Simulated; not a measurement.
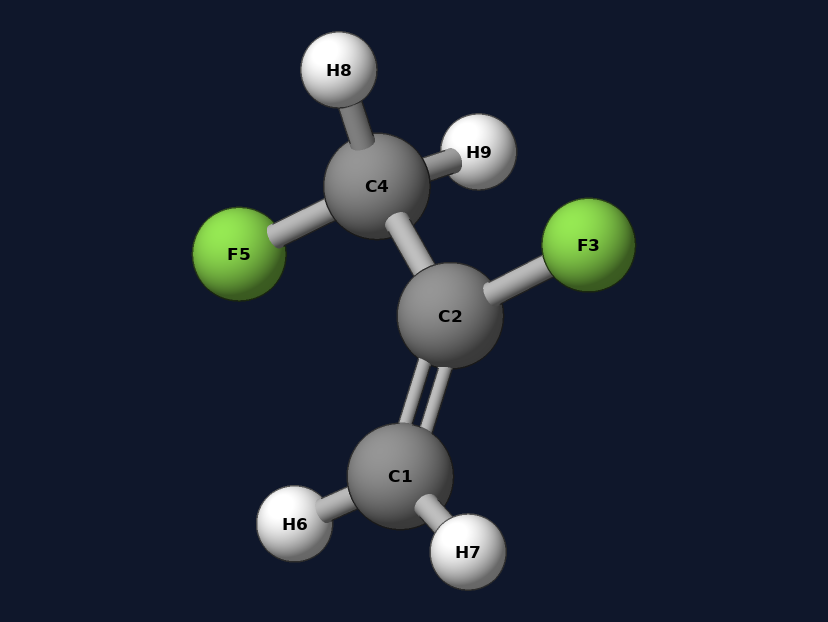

The questions are on Mulliken charges. Geometry: atoms displaced at random (about 0.02 Å) from a stationary point of PBE0-D4. Level of theory: RKS r2SCAN-D4/def2-TZVPP.

**Which atom carries the highest charge (most positive or least negative)?**

C2 (0.19 e).

**And the lowest?**

C1 (−0.25 e).

List the Mulliken charges.

| atom | value (e) |
| --- | --- |
| C1 | −0.25 |
| C2 | 0.19 |
| F3 | −0.22 |
| C4 | 0.18 |
| F5 | −0.23 |
| H6 | 0.11 |
| H7 | 0.10 |
| H8 | 0.06 |
| H9 | 0.06 |

Mulliken values depend strongly on the basis set and can even reverse the polarity of a bond.

Time and hardware: the r2SCAN-D4/def2-TZVPP run behind this (9 atoms in its input) took 3.5 s on 4 threads (processor not recorded). The program was a development build.
